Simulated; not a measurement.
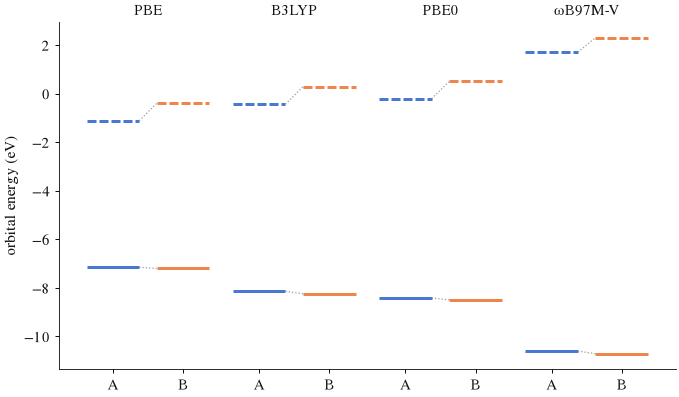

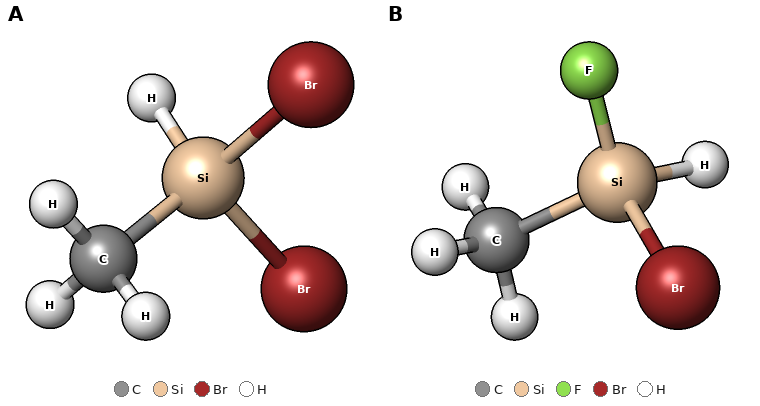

One change: A, CH₄Br₂Si (SMILES C[SiH](Br)Br), becomes B, CH₄BrFSi (SMILES C[Si@@H](F)Br). Br on Si is replaced by F. HOMO (solid) and LUMO (dashed) computed in def2-TZVPP at PBE0-D4/def2-TZVP geometries, both minima by their frequencies, gas phase. Empty levels above zero depend strongly on the basis.

What does the change do to HOMO and LUMO?

Answer. PBE: the HOMO falls by 0.05 eV, the LUMO rises by 0.72 eV, and the separation goes from 6.03 to 6.80 eV. B3LYP: the HOMO falls by 0.10 eV, the LUMO rises by 0.72 eV, and the separation goes from 7.70 to 8.52 eV. PBE0: the HOMO falls by 0.08 eV, the LUMO rises by 0.71 eV, and the separation goes from 8.21 to 9.00 eV. ωB97M-V: the HOMO falls by 0.11 eV, the LUMO rises by 0.59 eV, and the separation goes from 12.31 to 13.01 eV.

Do the functionals agree on the effect?

Answer. They agree on the direction for both levels; the HOMO shift lies between −0.11 and −0.05 eV and the LUMO shift between 0.59 and 0.72 eV, while the separations themselves differ by up to 6.3 eV between functionals.
